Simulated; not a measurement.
**Geometry relaxation of AlSiH7O**

The run: geometry relaxation of AlSiH7O. Method and program: RHF/def2-SVP.

The input holds or restrains some coordinates. It belongs to a series of runs on one base structure; here: pulled along the bonds that form and break, towards end B. Figures and captions count atoms from 1; the log counts them from 0 in places.

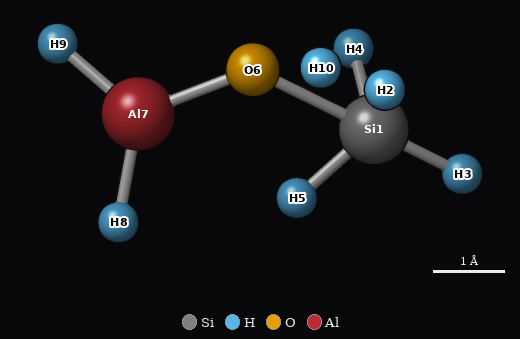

Fig. 1: The input geometry (ball-and-stick view, seen at a tilt; atoms are numbered from 1 in the order of the input). Sticks mark near contacts.

### The input
```yaml
crystal:
  periodic: [false, false, false]
  atoms:
    - { symbol: Si, position_ang: [0.0, 0.0, 0.0] }
    - { symbol: H, position_ang: [0.0, 0.0, 1.81] }
    - { symbol: H, position_ang: [1.3768, 0.0, -0.4862] }
    - { symbol: H, position_ang: [-0.6877, 1.1914, -0.4862] }
    - { symbol: H, position_ang: [-0.6877, -1.1914, -0.4862] }
    - { symbol: O, position_ang: [-1.879, 0.0, 0.6243] }
    - { symbol: Al, position_ang: [-3.1927, -0.9643, -0.0916] }
    - { symbol: H, position_ang: [-2.9236, -2.4314, -0.5488] }
    - { symbol: H, position_ang: [-4.6133, -0.3425, -0.2619] }
    - { symbol: H, position_ang: [-0.9605, 0.0, 1.7351] }
basis:
  gaussian: { orbitals: def2-SVP }
hamiltonian:
  xc: hf
relax:
  f_tol: 0.15
  max_steps: 25
  restrain:
    - { distance: [0, 5], at: 1.68, k: 30.0 }
    - { distance: [9, 1], at: 0.66, k: 30.0 }
    - { distance: [0, 1], at: 2.66, k: 30.0 }
    - { distance: [9, 5], at: 2.21, k: 30.0 }
output:
  orbitals: {}
```

Run on 1 thread of Arm Neoverse V1, 24 GiB of memory available, shared host.

Launched with:
```bash
dft run input.yaml --threads 1 --pin off --max-ram 2048MiB --backend cpu --events-out ev --progress --plain --runs-dir out
```

### Output
```
The last accepted step is kept in [file] (removed where the run ends without a failure and the disk answers)
Engine: dft, aarch64-unknown-linux-gnu
Functional definition: HF
  exchange = exact_x
  correlation = 0
866 factors; integrals over basis functions are off by at most 5.0e-4 eV
mean field evaluation 1: about -16578.5478 eV, gradient 4.4e1 eV
mean field evaluation 2: about -16578.5504 eV, gradient 4.4e1 eV
mean field evaluation 4: about -16582.8758 eV, gradient 3.1e0 eV
mean field evaluation 8: about -16582.9206 eV, gradient 2.9e-4 eV
mean field -16582.92060859 eV, -609.4110920583 hartree, gradient 7.6e-6 eV, S^2 0.000000; 0 other end points of the search recorded, 0 dependent functions left out
the calculation of the forces begins
reference -16582.92060859 eV, -609.4110920583 hartree; 21, 21 occupied and 64, 64 virtual orbitals, 866 factors
relax step   1: F+E_penalty+E_count = -16582.92060859 eV  Δ(F+E_penalty+E_count) = +0.000e0 eV  max|allowed force component| = 3.773e0 eV/Å  E_restraint = 22.43050891 eV  max|allowed force component, restraints' pulls added| = 2.441e1 eV/Å  Δτ_max = 0.0000 Å  (28 SCF iters, accepted)
  distance Si 0 - O 5 = 1.9800 Å
  distance H 9 - H 1 = 0.9634 Å
  distance Si 0 - H 1 = 1.8100 Å
  distance H 9 - O 5 = 1.4414 Å
these checks for a lower state are left out or cut short: starts, cluster_reference, orbital_swaps, neighbouring_geometries, increment
866 factors; integrals over basis functions are off by at most 6.2e-4 eV
mean field evaluation 16: about -16583.4473 eV, gradient 1.6e-5 eV
mean field -16583.44726697 eV, -609.4304463967 hartree, gradient 1.5e-5 eV, S^2 0.000000; 0 other end points of the search recorded, 0 dependent functions left out
[... from here on the field's lines of each further geometry are left out, up to the last ...]
relax step   2: F+E_penalty+E_count = -16583.44726697 eV  Δ(F+E_penalty+E_count) = -5.267e-1 eV  max|allowed force component| = 3.403e0 eV/Å  E_restraint = 8.82353446 eV  max|allowed force component, restraints' pulls added| = 1.487e1 eV/Å  Δτ_max = 0.1949 Å  (27 SCF iters, accepted)
relax step   3: F+E_penalty+E_count = -16584.07051983 eV  Δ(F+E_penalty+E_count) = -6.233e-1 eV  max|allowed force component| = 3.320e0 eV/Å  E_restraint = 1.66002316 eV  max|allowed force component, restraints' pulls added| = 7.816e0 eV/Å  Δτ_max = 0.1947 Å  (28 SCF iters, accepted)
relax step   4: F+E_penalty+E_count = -16585.42810831 eV  Δ(F+E_penalty+E_count) = -1.358e0 eV  max|allowed force component| = 2.518e0 eV/Å  E_restraint = 0.05159991 eV  max|allowed force component, restraints' pulls added| = 2.193e0 eV/Å  Δτ_max = 0.1947 Å  (27 SCF iters, accepted)
relax step   5: F+E_penalty+E_count = -16586.38416985 eV  Δ(F+E_penalty+E_count) = -9.561e-1 eV  max|allowed force component| = 1.722e0 eV/Å  E_restraint = 0.04457286 eV  max|allowed force component, restraints' pulls added| = 1.261e0 eV/Å  Δτ_max = 0.1946 Å  (27 SCF iters, accepted)
relax step   6: F+E_penalty+E_count = -16587.03802921 eV  Δ(F+E_penalty+E_count) = -6.539e-1 eV  max|allowed force component| = 1.383e0 eV/Å  E_restraint = 0.06730875 eV  max|allowed force component, restraints' pulls added| = 9.657e-1 eV/Å  Δτ_max = 0.2000 Å  (28 SCF iters, accepted)
relax step   7: F+E_penalty+E_count = -16587.47926137 eV  Δ(F+E_penalty+E_count) = -4.412e-1 eV  max|allowed force component| = 1.332e0 eV/Å  E_restraint = 0.05511508 eV  max|allowed force component, restraints' pulls added| = 5.876e-1 eV/Å  Δτ_max = 0.1949 Å  (22 SCF iters, accepted)
relax step   8: F+E_penalty+E_count = -16587.72816914 eV  Δ(F+E_penalty+E_count) = -2.489e-1 eV  max|allowed force component| = 1.423e0 eV/Å  E_restraint = 0.05542526 eV  max|allowed force component, restraints' pulls added| = 3.303e-1 eV/Å  Δτ_max = 0.2000 Å  (22 SCF iters, accepted)
relax step   9: F+E_penalty+E_count = -16587.83585029 eV  Δ(F+E_penalty+E_count) = -1.077e-1 eV  max|allowed force component| = 1.458e0 eV/Å  E_restraint = 0.05636308 eV  max|allowed force component, restraints' pulls added| = 2.948e-1 eV/Å  Δτ_max = 0.2000 Å  (27 SCF iters, accepted)
relax step  10: F+E_penalty+E_count = -16587.91874725 eV  Δ(F+E_penalty+E_count) = -8.290e-2 eV  max|allowed force component| = 1.394e0 eV/Å  E_restraint = 0.05968063 eV  max|allowed force component, restraints' pulls added| = 3.090e-1 eV/Å  Δτ_max = 0.2000 Å  (27 SCF iters, accepted)
relax step  11: F+E_penalty+E_count = -16587.99525912 eV  Δ(F+E_penalty+E_count) = -7.651e-2 eV  max|allowed force component| = 1.111e0 eV/Å  E_restraint = 0.07624861 eV  max|allowed force component, restraints' pulls added| = 6.380e-1 eV/Å  Δτ_max = 0.1929 Å  (26 SCF iters, accepted)
relax step  12: F+E_penalty+E_count = -16588.05684546 eV  Δ(F+E_penalty+E_count) = -6.159e-2 eV  max|allowed force component| = 1.313e0 eV/Å  E_restraint = 0.05432339 eV  max|allowed force component, restraints' pulls added| = 2.207e-1 eV/Å  Δτ_max = 0.2000 Å  (26 SCF iters, accepted)
the calculation of the forces begins
reference -16588.09305897 eV, -609.6011761037 hartree; 21, 21 occupied and 64, 64 virtual orbitals, 866 factors
relax step  13: F+E_penalty+E_count = -16588.09305897 eV  Δ(F+E_penalty+E_count) = -3.621e-2 eV  max|allowed force component| = 1.339e0 eV/Å  E_restraint = 0.05101593 eV  max|allowed force component, restraints' pulls added| = 9.747e-2 eV/Å  Δτ_max = 0.2000 Å  (27 SCF iters, accepted)
```

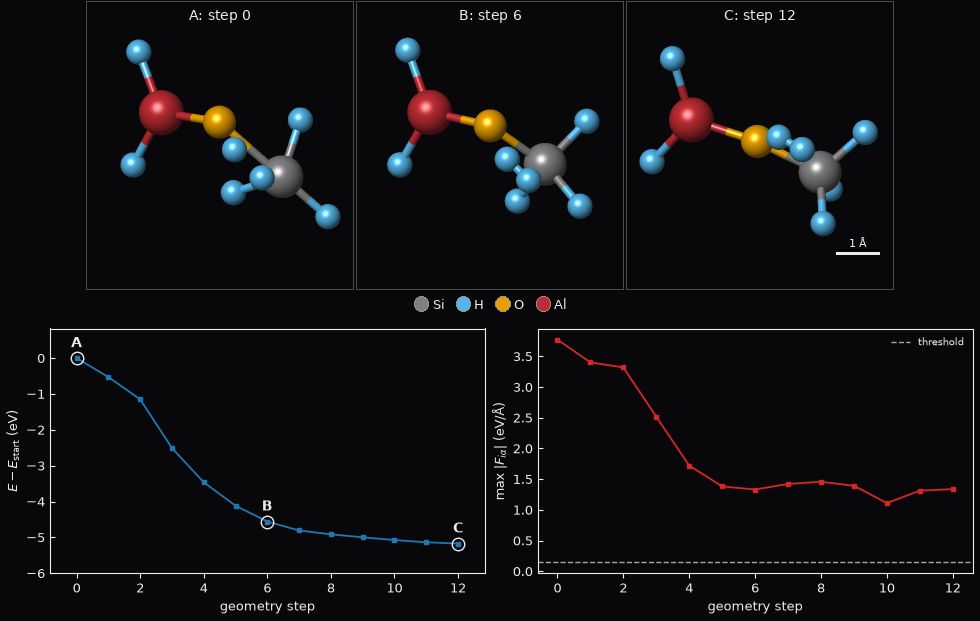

Fig. 2: Frames of the restrained relaxation (ball-and-stick view, seen at a tilt) above the curves, on which the letters mark them (the first geometry is step 0 here and step 1 in the log).

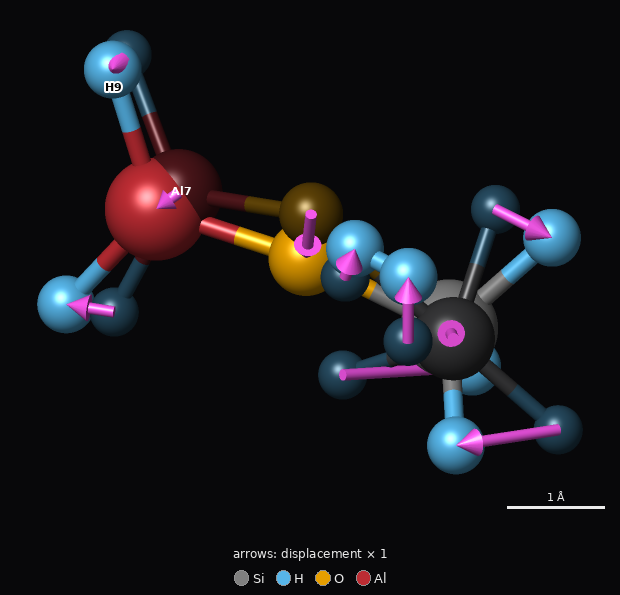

Fig. 3: Start (faint) and end (solid) with the displacements as pink arrows, at true length (ball-and-stick view, seen at a tilt). The two geometries are laid on each other by the best rigid fit. H5 moves most after the best rigid fit: 1.72 Å. Largest moves by element: H 1.72 Å, O 0.80 Å, Si 0.49 Å, Al 0.29 Å. Distances before and after: Si1–O6 1.980 → 1.656 Å, H2–H10 0.963 → 0.710 Å, O6–Al7 1.780 → 1.692 Å, Si1–H3 1.460 → 1.477 Å. New bonds form: H2–H10 (0.96 → 0.71 Å). Among the angles that change: H3–Si1–O6 178.9° → 112.0°, H4–Si1–O6 70.0° → 110.8°, H5–Si1–O6 70.0° → 108.2°. Over 12 geometry steps the energy falls by 5.172 eV. The largest force component goes from 3.8 to 1.3 eV/Å. (Atoms are counted from 1 in the order of the input.)

```
  distance Si 0 - O 5 = 1.6562 Å
  distance H 9 - H 1 = 0.7105 Å
  distance Si 0 - H 1 = 2.6718 Å
  distance H 9 - O 5 = 2.2222 Å
866 factors; integrals over basis functions are off by at most 6.2e-4 eV
mean field -16588.09305897 eV, -609.6011761037 hartree, gradient 1.4e-5 eV, S^2 0.000000; 1 other end points of the search recorded, 0 dependent functions left out
the calculation of the forces begins
reference -16588.09305897 eV, -609.6011761037 hartree; 21, 21 occupied and 64, 64 virtual orbitals, 866 factors
Total energy: -16588.09305897 eV, -609.6011761037 hartree
Atom 0 at    -0.193774    -0.092645    -0.481786 Å, force    -0.560188    -0.224404    -0.214573 eV/Å
Atom 1 at    -0.345546     0.628431     2.086354 Å, force     1.338986     0.568262     0.670546 eV/Å
Atom 2 at     0.846801    -0.746018     0.338229 Å, force    -0.015944    -0.016826     0.019588 eV/Å
Atom 3 at     0.001736     1.371927    -0.460686 Å, force     0.013657    -0.000191     0.033848 eV/Å
Atom 4 at    -0.032866    -0.558856    -1.881475 Å, force     0.028719     0.009399    -0.015265 eV/Å
Atom 5 at    -1.720437    -0.488586     0.023711 Å, force     0.442416    -0.029044    -0.445830 eV/Å
Atom 6 at    -3.251298    -1.207991     0.072269 Å, force    -0.014187     0.000782    -0.021108 eV/Å
Atom 7 at    -3.397279    -2.714646    -0.361020 Å, force    -0.001824     0.006048     0.009595 eV/Å
Atom 8 at    -4.473218    -0.338847     0.547610 Å, force     0.015307    -0.007087     0.014806 eV/Å
Atom 9 at    -1.001819     0.409030     1.925292 Å, force    -1.246941    -0.306940    -0.051607 eV/Å
Dipole moment:    -0.039244    -0.038702     0.000165 e Å
```

### Trajectory as extended XYZ (Å, eV, eV/Å), 10 of the 13 frames kept, from step=1 to step=13
```
10
Properties=species:S:1:pos:R:3:forces:R:3 step=1 energy=-16582.92061
Si    0.0000    0.0000    0.0000   -3.7730   0.1833  -0.3036
H     0.0000    0.0000    1.8100    0.4537   0.0269  -0.3866
H     1.3768    0.0000   -0.4862    0.9229  -0.0562   1.0444
H    -0.6877    1.1914   -0.4862    1.5645   1.0672  -0.7116
H    -0.6877   -1.1914   -0.4862    1.9020  -1.1624  -0.9076
O    -1.8790    0.0000    0.6243   -1.8641  -1.2371   2.2976
Al   -3.1927   -0.9643   -0.0916    1.2809   1.2988   1.1740
H    -2.9236   -2.4314   -0.5488    0.0788  -0.2394  -0.0761
H    -4.6133   -0.3425   -0.2619   -0.2067   0.1395  -0.0108
H    -0.9605    0.0000    1.7351   -0.3589  -0.0206  -2.1198
10
Properties=species:S:1:pos:R:3:forces:R:3 step=2 energy=-16583.44727
Si   -0.0954    0.0018   -0.1478   -3.4029   0.0567   0.1757
H    -0.0317    0.0004    2.0023   -0.1037   0.0145   0.1220
H     1.3753   -0.0007   -0.4717   -0.0468  -0.0382   1.4063
H    -0.6797    1.2256   -0.5093    1.0583   2.0400  -1.3243
H    -0.6746   -1.2263   -0.5118    1.3909  -2.0401  -1.5122
O    -1.9025    0.0015    0.5126   -0.6206  -0.9053   0.4613
Al   -3.2008   -0.9662   -0.0904    0.8715   1.0262   0.6343
H    -2.9228   -2.4343   -0.5497    0.0209  -0.2969  -0.0541
H    -4.6170   -0.3403   -0.2622   -0.3271   0.0833   0.0358
H    -0.8185    0.0003    1.8365    1.1594   0.0599   0.0552
10
Properties=species:S:1:pos:R:3:forces:R:3 step=4 energy=-16585.42811
Si   -0.3182    0.0066   -0.3265   -1.1956   0.0453  -0.0593
H     0.0293    0.0000    2.2872    2.5181  -0.0225   0.7897
H     1.2474   -0.0011   -0.3526   -1.0926   0.0178   1.1928
H    -0.6162    1.3983   -0.6669    0.8309   0.4082  -1.2672
H    -0.5881   -1.3940   -0.6851    0.9471  -0.2919  -1.3823
O    -1.8999   -0.0126    0.3301    1.1402   0.2643   1.1209
Al   -3.2092   -0.9577   -0.1006   -0.6902  -0.5160  -0.3081
H    -2.9319   -2.4482   -0.5428   -0.1112  -0.0425   0.1107
H    -4.6388   -0.3356   -0.2487   -0.1206   0.0842   0.1560
H    -0.6422    0.0062    2.1145   -2.2261   0.0530  -0.3532
10
Properties=species:S:1:pos:R:3:forces:R:3 step=5 energy=-16586.38417
Si   -0.3853    0.0144   -0.3371   -0.3074  -0.1042  -0.4680
H     0.0759   -0.0009    2.3081    1.7221  -0.0232   0.5103
H     1.1359    0.0041   -0.1955   -0.7043   0.0478   1.2610
H    -0.5415    1.4072   -0.8158    0.2300  -0.1868  -0.9705
H    -0.4941   -1.3827   -0.8552    0.2830   0.3838  -1.0966
O    -1.8982   -0.0436    0.3789    0.8453   0.1212   0.6886
Al   -3.2317   -0.9671   -0.0980   -0.3945  -0.3643  -0.1142
H    -2.9535   -2.4582   -0.5296   -0.1200  -0.0129   0.0832
H    -4.6549   -0.3243   -0.2281   -0.0540   0.0848   0.1288
H    -0.6204    0.0129    2.1807   -1.5002   0.0537  -0.0225
10
Properties=species:S:1:pos:R:3:forces:R:3 step=6 energy=-16587.03803
Si   -0.3870    0.0188   -0.3754   -0.2497  -0.0767  -0.5302
H     0.0452   -0.0088    2.2851    1.3829  -0.0040   0.3883
H     1.0861    0.0044   -0.0311   -0.7423   0.0030   0.9657
H    -0.5036    1.3794   -0.9667    0.1610  -0.3817  -0.6804
H    -0.4672   -1.3239   -1.0444    0.2258   0.6074  -0.7474
O    -1.8626   -0.0538    0.3985    0.7381  -0.0202   0.2653
Al   -3.2176   -0.9715   -0.0616   -0.2569  -0.2204  -0.0682
H    -2.9547   -2.4633   -0.4950   -0.0968  -0.0184   0.0874
H    -4.6368   -0.3143   -0.1676   -0.0349   0.0756   0.1317
H    -0.6695   -0.0052    2.2667   -1.1272   0.0353   0.1879
10
Properties=species:S:1:pos:R:3:forces:R:3 step=8 energy=-16587.72817
Si   -0.3718    0.0160   -0.4253   -0.2600  -0.0531  -0.3466
H    -0.0026    0.0131    2.2325    1.4228   0.0105   0.3551
H     0.9298   -0.0136    0.2812   -0.3206  -0.0247   0.2508
H    -0.4105    1.3050   -1.1548    0.0260  -0.0860  -0.1309
H    -0.3379   -1.1579   -1.3451    0.0821   0.2330  -0.1692
O    -1.8065   -0.1322    0.3983    0.5209  -0.0701  -0.6375
Al   -3.2108   -0.9999   -0.0307   -0.2662  -0.0647   0.1818
H    -3.0381   -2.5009   -0.4648   -0.0175  -0.0258   0.0000
H    -4.6102   -0.2865   -0.0036    0.0189   0.0354   0.0532
H    -0.7091    0.0187    2.3207   -1.2064   0.0455   0.4434
10
Properties=species:S:1:pos:R:3:forces:R:3 step=9 energy=-16587.83585
Si   -0.3360    0.0056   -0.4554   -0.3228  -0.2178  -0.2881
H    -0.0570    0.0786    2.2129    1.4579   0.0438   0.3810
H     0.9025   -0.1011    0.3424   -0.1770  -0.0454   0.0888
H    -0.3426    1.3415   -1.0863    0.0194   0.0297  -0.0820
H    -0.2516   -1.0636   -1.4989    0.0203   0.2366   0.0116
O    -1.7770   -0.2133    0.3373    0.4724  -0.0689  -0.7393
Al   -3.2243   -1.0417   -0.0027   -0.1938  -0.0688   0.1257
H    -3.1270   -2.5567   -0.4196   -0.0141   0.0033   0.0067
H    -4.5915   -0.2729    0.0854    0.0103   0.0173   0.0472
H    -0.7632    0.0854    2.2934   -1.2728   0.0703   0.4483
10
Properties=species:S:1:pos:R:3:forces:R:3 step=10 energy=-16587.91875
Si   -0.3039   -0.0195   -0.4681   -0.3360  -0.2909  -0.2826
H    -0.0997    0.2327    2.1965    1.3941   0.2060   0.4271
H     0.8997   -0.2728    0.3554   -0.1772  -0.0551  -0.0113
H    -0.2605    1.3916   -0.9197    0.0062  -0.0608  -0.0169
H    -0.2069   -0.9428   -1.6519   -0.0310   0.3090   0.1807
O    -1.7566   -0.3113    0.2801    0.4377  -0.0991  -0.7804
Al   -3.2427   -1.0976    0.0147   -0.0498  -0.0282   0.0834
H    -3.2141   -2.6213   -0.3860   -0.0207   0.0249   0.0176
H    -4.5746   -0.2746    0.1527    0.0110  -0.0021   0.0424
H    -0.8084    0.1773    2.2349   -1.2343  -0.0038   0.3401
10
Properties=species:S:1:pos:R:3:forces:R:3 step=12 energy=-16588.05684
Si   -0.2351   -0.0744   -0.4697   -0.6115  -0.2439  -0.1775
H    -0.2141    0.5225    2.1393    1.3128   0.4413   0.5462
H     0.8691   -0.6098    0.3558   -0.0494  -0.0064  -0.0720
H    -0.0962    1.3982   -0.6031    0.0071  -0.1263   0.0806
H    -0.1245   -0.6734   -1.8361    0.0003   0.0971   0.1785
O    -1.7266   -0.4636    0.1530    0.4582  -0.0294  -0.6991
Al   -3.2595   -1.1873    0.0422    0.0583   0.0376   0.0407
H    -3.3487   -2.7027   -0.3788   -0.0112   0.0189   0.0128
H    -4.5292   -0.3118    0.3575    0.0292  -0.0231   0.0187
H    -0.9030    0.3641    2.0484   -1.1938  -0.1658   0.0711
10
Properties=species:S:1:pos:R:3:forces:R:3 step=13 energy=-16588.09306
Si   -0.1938   -0.0926   -0.4818   -0.5602  -0.2244  -0.2146
H    -0.3455    0.6284    2.0864    1.3390   0.5683   0.6705
H     0.8468   -0.7460    0.3382   -0.0159  -0.0168   0.0196
H     0.0017    1.3719   -0.4607    0.0137  -0.0002   0.0338
H    -0.0329   -0.5589   -1.8815    0.0287   0.0094  -0.0153
O    -1.7204   -0.4886    0.0237    0.4424  -0.0290  -0.4458
Al   -3.2513   -1.2080    0.0723   -0.0142   0.0008  -0.0211
H    -3.3973   -2.7146   -0.3610   -0.0018   0.0060   0.0096
H    -4.4732   -0.3388    0.5476    0.0153  -0.0071   0.0148
H    -1.0018    0.4090    1.9253   -1.2469  -0.3069  -0.0516
```

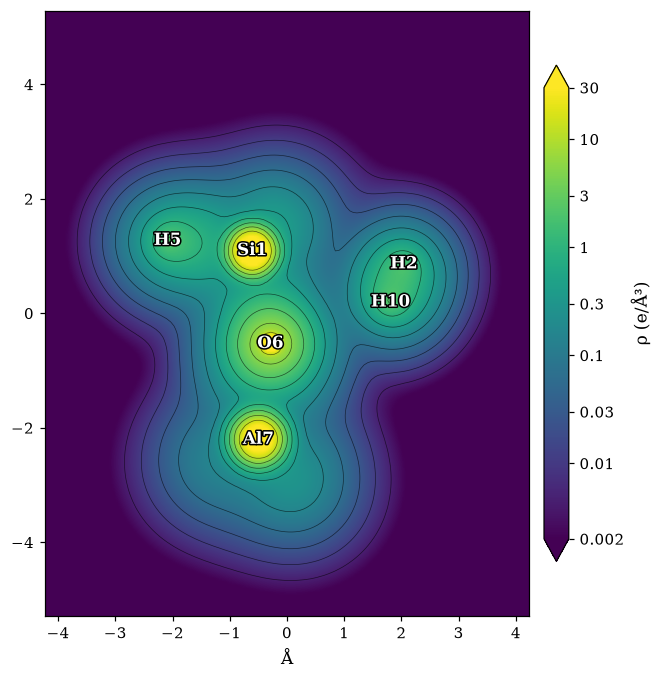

Fig. 4: Electron density on the plane of atoms H5, Si1 and O6. Si1···H10 (2.59 Å): ρ at the midpoint is about 0.1 e/Å³, with its minimum of 0.09 e/Å³ about 1.5 Å from Si; a non-bonded, intermolecular contact. Si–O (1.66 Å): ρ is about 1 e/Å³ halfway. Al–O (1.69 Å): ρ is about 0.81 e/Å³ halfway. Si–H (1.48 Å): ρ at the midpoint is about 0.78 e/Å³.

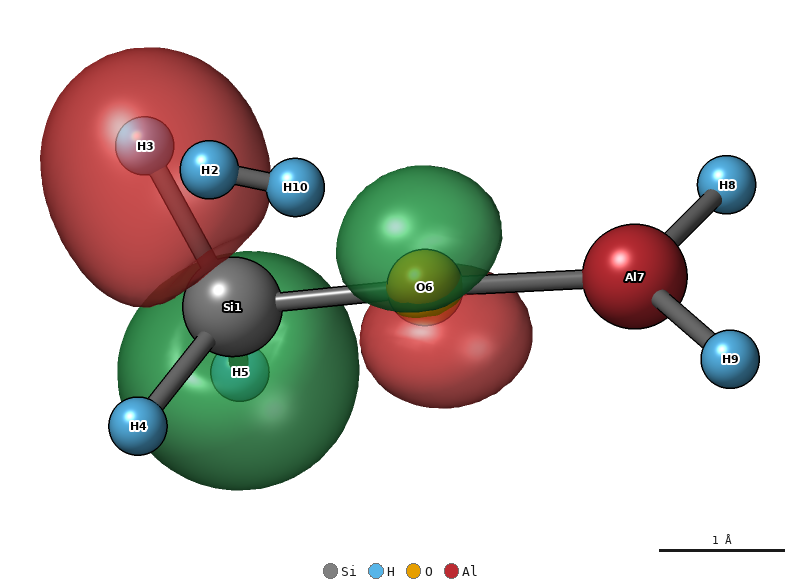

Fig. 5: The HOMO−1 at ±0.15 Å⁻³ᐟ² (green and red are the two phases), seen from the side. By Hirshfeld shares it lies mainly on Si1 (30 %), H5 (25 %), O6 (20 %) and H3 (20 %). Its energy is −12.37 eV.

### Summary

| quantity | value |
| --- | --- |
| outcome | converged under the restraints of the input |
| total energy | −16588.0931 eV |
| mean-field energy | −16588.0931 eV |
| largest force (length of the vector) at the end, held atoms and coordinates included | 1.602 eV/Å |
| wall time | 22 s |
| peak memory | 0.13 GiB |
